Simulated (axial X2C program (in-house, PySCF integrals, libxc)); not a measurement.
## Run report: IZr, relativistic diatomic calculation

System: IZr, single determinant with Ω = 3/2.
Method: BLYP, two-component X2C with atomic mean-field Coulomb and Gaunt terms, I dyall-cv3z, Zr dyall-cv3z (cores contracted) (axial X2C program (in-house, PySCF integrals, libxc)).

Input:
```
{"zs": [53, 40], "q": 0, "bas": ["dyall-cv3z", "dyall-cv3z"], "levels": ["PBE0", "HF", "BLYP"], "cc": true, "r0": 2.87, "thr": -1.0, "nmax": 90, "npts": 10, "nst": 2, "ntry": 6}
```

The line is the task of a batch: nuclear charges, charge, bases, the levels to run, a first guess of the distance and further settings. This report covers BLYP with spin-orbit coupling. The log is that of the reference distance 2.71 Å.

The run was one of a batch that the task file lists, launched with:
```bash
python <driver script> task.json out
```

Output:
```
two-component X2C + atomic mean field  BLYP
basis functions 285  fitting functions 1364  grid points 5804
iter        total energy     max residual
   1     -10710.075141691     1.70e-01
   2     -10710.083052424     9.52e-03
   3     -10710.084404672     1.72e-02
   4     -10710.084530140     2.75e-03
   5     -10710.084660830     4.18e-03
   6     -10710.084678053     9.87e-04
   7     -10710.084683131     5.76e-04
   8     -10710.084683879     2.79e-04
   9     -10710.084684186     1.33e-04
  10     -10710.084684238     6.48e-05
  11     -10710.084684245     1.02e-05
converged
one-electron -15538.14790328  Coulomb 4718.67526800  exact exchange 0.00000000  xc functional -298.65576305  nuclear repulsion 413.96888825  atomic mean-field constant -5.92517416
```

The points of the curve:

```csv
R (Å),E (hartree),"dipole (D; origin at the first atom, positive when the second is positive)",highest filled (eV),lowest empty (eV)
2.547,−10710.077988,2.81,−2.86,−2.78
2.629,−10710.082837,3.09,−2.95,−2.89
2.710,−10710.084684,3.38,−3.05,−3.00
2.805,−10710.084063,3.74,−3.17,−3.13
2.900,−10710.081298,4.11,−3.28,−3.26
```

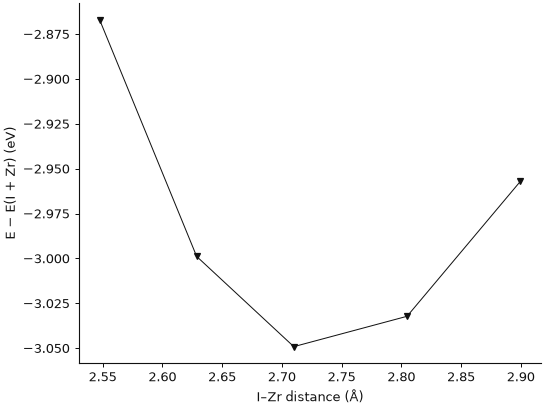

Figure 1. Energy at 5 bond lengths, for one set of occupations held fixed; the line joins the points. A polynomial of degree 3 through 5 points gives rₑ = 2.734 Å, ωₑ = 208.2 cm⁻¹ and Bₑ = 0.04287 cm⁻¹. The minimum lies 3.05 eV below I + Zr, each computed as one determinant at the same level.

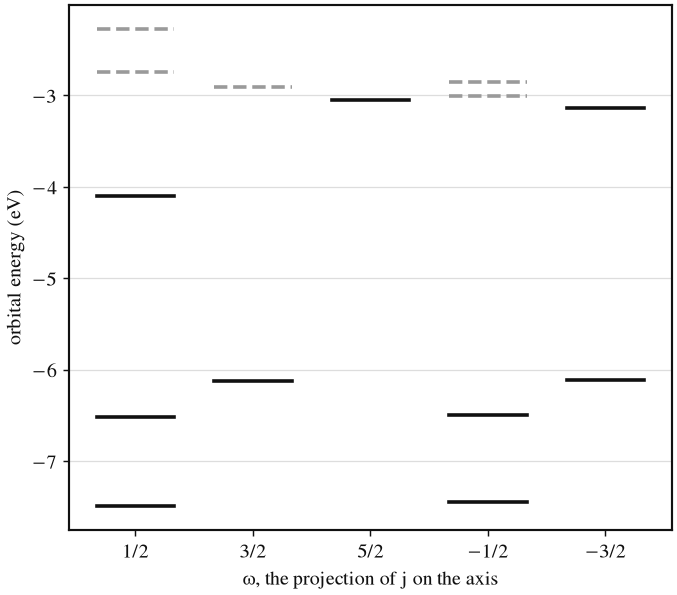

Figure 2. Orbital energies near the frontier at 2.71 Å, filled (solid) and empty (dashed). The highest filled spinor (5/2; 100 % Zr d) lies at −3.05 eV, the lowest empty one (−1/2; 83 % Zr d, 7 % Zr p) at −3.00 eV.

Summary:

- outcome: converged
- bond length rₑ: 2.734 Å
- ωₑ: 208.2 cm⁻¹
- energy at the minimum: −10710.08478 hartree
- depth below the fragments: 3.05 eV
- hardware: 1 thread of Arm Neoverse V1, 24 GiB of memory available, shared host
- wall time: 7.2 s
- peak memory: 0.86 GiB

Remarks:

To bear in mind: 5 of the 10 points asked for were kept.
